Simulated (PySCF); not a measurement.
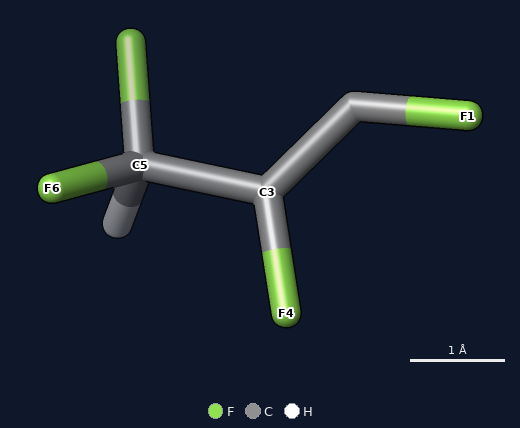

**Figure 1.** The structure as given in the input (stick view, seen at a tilt; atoms are numbered from 1 in the order of the input).

## Polarizability calculation of C3HF4

The run: polarizability calculation of C3HF4, multiplicity 2, SMILES F[C]=C(F)C(F)F. Method and program: HF/6-31G*, UHF (PySCF 2.14.0).

The geometry comes from this level: PBE0-D4/def2-TZVP.

Input file (calc.py):
```python
import numpy
from pyscf import gto
from pyscf.prop.polarizability import uhf

mol = gto.M(
    atom='start.xyz',
    verbose=3,
    spin=1,
    max_memory=1860,
    basis='6-31g*',
)

hf = mol.UHF()
hf.conv_tol = 0.001
hf.kernel()

energy = hf.e_tot
print('E(%s) = %.9f' % ('HF', energy))
pol = uhf.Polarizability(hf)
alpha = pol.polarizability()
print('isotropic polarizability %.4f bohr^3' % (numpy.trace(alpha) / 3))
alpha_w = pol.polarizability_with_freq(freq=0.0774)
beta = pol.hyper_polarizability()
```

File start.xyz:
```
8

F      2.201500    -1.378500     0.916200
C      1.400300    -0.444800     0.528700
C      0.167200    -0.501600     0.077100
F     -0.496400    -1.658700    -0.054400
C     -0.623300     0.690300    -0.348600
F     -1.688700     0.856000     0.472900
F      0.139200     1.798400    -0.278500
H     -1.007500     0.581700    -1.369200
```

Run on 1 thread of AMD EPYC (Zen 3), 176 GiB of memory available, shared host.

Launched with:
```bash
OMP_NUM_THREADS=1 python calc.py
```

The program's output:
```
WARN: HOMO -0.163321449456822 >= LUMO -0.163321449456822

converged SCF energy = -511.810430546144  <S^2> = 0.78038251  2S+1 = 2.0301552
E(HF) = -511.810430546
isotropic polarizability 29.2707 bohr^3
```

Summary:

```json
{"quantity": "outcome", "value": "converged"}
{"quantity": "total energy", "value": "−511.810431 hartree"}
{"quantity": "basis functions", "value": "100"}
{"quantity": "⟨S²⟩", "value": "0.780"}
{"quantity": "dipole moment", "value": "1.38 D"}
{"quantity": "wall time", "value": "32 s"}
{"quantity": "peak memory", "value": "0.22 GiB"}
```
